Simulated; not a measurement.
The input:

```
crystal:
  lattice:
    - [3.694577, -0.071433, -0.051192]
    - [-0.071433, 3.587485, -0.06806]
    - [-0.051192, -0.06806, 3.759352]
  atoms:
    - { symbol: Fe, position: [0.995583, 0.455485, 0.506995], spin: 3.28 }
    - { symbol: Fe, position: [0.491444, 0.497519, 0.01516], spin: 3.23 }
    - { symbol: Ga, position: [0.009482, 0.024965, 0.979077] }
kpoints:
  mp_grid: { grid: [3, 3, 3], shift: [0, 0, 0] }
magnetization:
  spin_polarized: true
scf:
  occupations: { method: fermi_dirac }
hamiltonian:
  pseudopotentials: { kind: paw }
  xc: hse06
basis:
  ecutwfc: 420
  fft_grid_basis: typed
output:
  forces: true
  stress: true
  eigenvalues: true
  bader: true
  populations: true
  elf: true
  write_potential: true
  volumetric_format: npy
  dos:
    e_range: [-12, 8]
    de: 0.05
    projected: { site_lists: { Fe: [Fe], Ga: [Ga] } }
```

What will the density of states look like?

It is a metal. The density of states at the Fermi level isn't well fixed here: the k mesh is coarse, and within 0.3 eV it runs from 0.74 to 1.5 per eV and cell. By projected weight, the states within 0.3 eV of the Fermi level are Fe 3d (60 %) and Ga 4p (20 %). The two spin channels differ: the cell has a net moment of 6.6 μB, with spin up in the majority. Over the range shown, the centre of the Fe 3d weight lies 2.1 eV below the Fermi level, and about 65 % of the shell is filled. The centres of the two spins are 6.3 eV apart (the exchange splitting).

The atoms aren't at rest in this cell (largest force 1.9 eV/Å), so the relaxed material can differ.

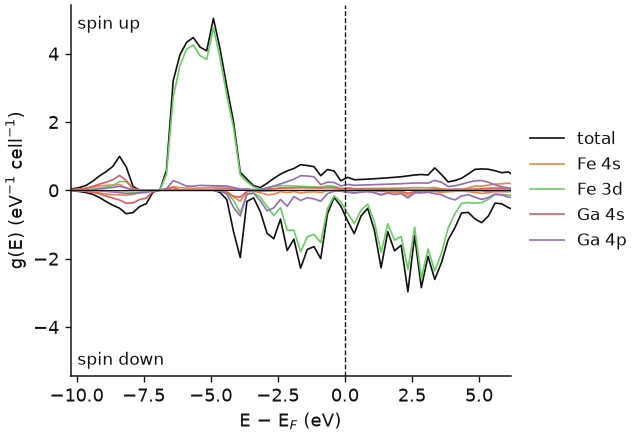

Density of states. Energies are counted from the Fermi level. The partial curves are projected on Löwdin-orthogonalised atomic shells. Spin-down states are drawn negative.

Timing: the run behind this (3 atoms in its input) needed 2 min of wall time on 2 threads (processor not recorded). The program was a development build.
